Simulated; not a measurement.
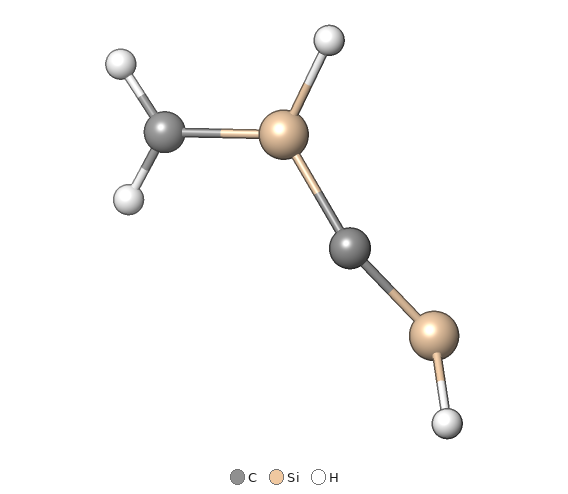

The geometry was computed by an optimisation with PBE0-D4/def2-TZVP. No frequency run is at hand to confirm it as a minimum. Method: RHF-CCSD(T), frozen core/def2-TZVPP.

Computed properties:

The species is C2H4Si2.
- T1 diagnostic: 0.042

Cost: the CCSD(T)/def2-TZVPP run behind this (8 atoms in its input) took 3.9 min (wall time) on 2 threads of AMD EPYC 7571. The host was shared, so the time is rough. The program was a development build.
